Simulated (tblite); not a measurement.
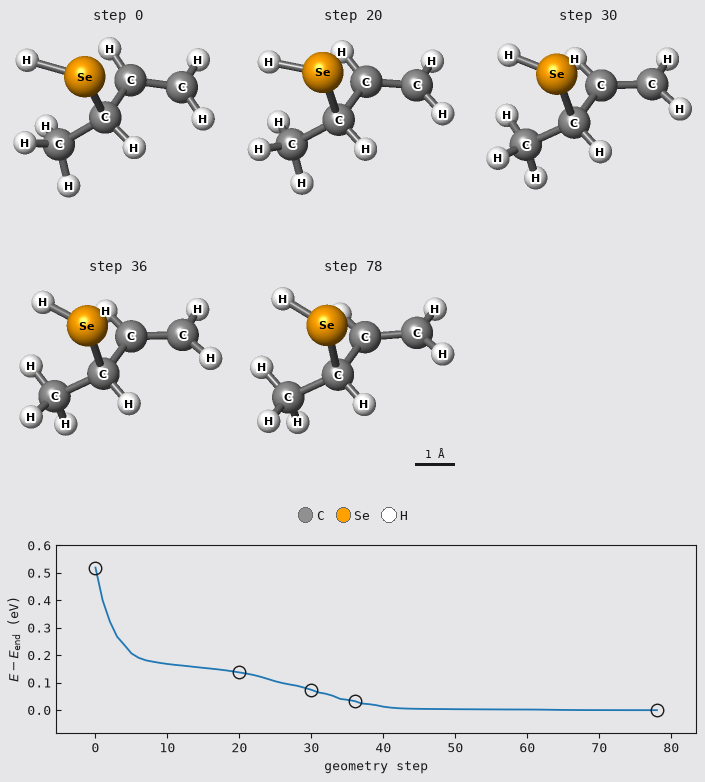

Frames of a relaxation of C₄H₈Se (charge +1, multiplicity 2), marked on the history of the run. The picture is a ball-and-stick view, seen at a tilt.

The calculation used tblite, GFN2-xTB geometry optimisation, gas phase. 

> What happens along the run?

The largest move after the best rigid fit is that of an H atom, 0.83 Å. Largest moves by element: H 0.83 Å, C 0.23 Å, Se 0.21 Å. Some distances before and after: H–Se 1.553 → 1.460 Å, C–Se 1.954 → 2.013 Å, C–H 1.124 → 1.089 Å, C–C 1.359 → 1.337 Å. Among the angles between lasting bonds that change: C–Se–H 107.0° → 94.8°, C–C–Se 106.1° → 97.2°, H–C–H 124.2° → 116.2°. Among other motions, groups turn about C–C by about 45°, C–C by about 20°. Over 78 geometry steps the energy falls by 0.519 eV. From step 0 to 20: an H atom moves most (0.27 Å), energy −0.382 eV. From step 20 to 30: an H atom moves most (0.35 Å), energy −0.063 eV. From step 30 to 36: an H atom moves most (0.23 Å), energy −0.041 eV. From step 36 to 78: an H atom moves most (0.23 Å), energy −0.033 eV.

```csv
step,"E − E(0), eV"
0,0.0000
1,-0.1193
2,-0.1964
3,-0.2515
4,-0.2814
5,-0.3127
6,-0.3286
7,-0.3378
8,-0.3429
9,-0.3474
10,-0.3511
14,-0.3625
17,-0.3708
21,-0.3862
24,-0.4062
28,-0.4306
31,-0.4549
35,-0.4817
39,-0.5012
42,-0.5122
46,-0.5150
49,-0.5156
53,-0.5163
57,-0.5169
60,-0.5171
64,-0.5183
67,-0.5189
71,-0.5192
74,-0.5193
78,-0.5194
```

Timing: the GFN2-xTB geometry optimisation behind this (13 atoms in its input) needed 0.29 s on one thread of Arm Neoverse V2, with a peak memory of 0.18 GiB. The host was shared, so the time is rough.
